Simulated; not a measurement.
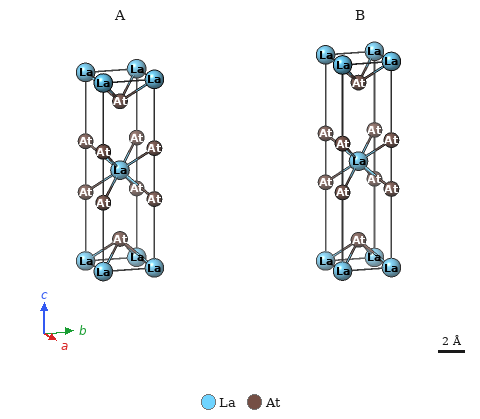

Two geometries of a crystal of LaAt2 (built on the LaI2-type type) (coarse preliminary run), drawn at one scale. One is the start of a relaxation, the other its converged end. A ball-and-stick model of the conventional cell (2 times the calculation's cell), seen slightly off an axis. Lengths and directions refer to the drawn axes.

All numbers below come from DFT PBEsol, scalar-relativistic, plane waves, PAW. Settings: plane-wave cutoff 600 eV; k-point mesh 6 × 6 × 6; occupations gaussian; smearing width 0.05 eV; no spin polarisation; cell relaxed at fixed volume; force threshold 0.04 eV/Å; at most 40 steps.

Which geometry has the lower energy?

Structure B is the relaxed one. After 3 accepted moves (4 points after the start) the energy has fallen by 70.9 meV per atom. Largest force component: 0.52 eV/Å at the start, 0.0016 eV/Å at the end. The pressure goes from −4.03 to −0.72 GPa. At 1 point the geometry stayed and the basis and grid were re-selected for the new cell (energy shift of 3.6 meV per atom at most each time). The largest moves relative to the cell, 0.27 Å, are those of At atoms. La stays in place. The drawn cell changes at constant volume: a = b 4.195 → 4.012 Å (−4.4 %), c 14.944 → 16.337 Å (+9.3 %). Among the contacts that change: At–La 3.588 → 3.435 Å. The space group stays I4/mmm (No. 139).

Limits of the set-up: the cutoff lies below the recommended one.

Cost: the PBEsol fixed-volume relaxation behind this (3 atoms in its input) took 35 s of wall time on 4 threads (processor not recorded). The program was a development build.
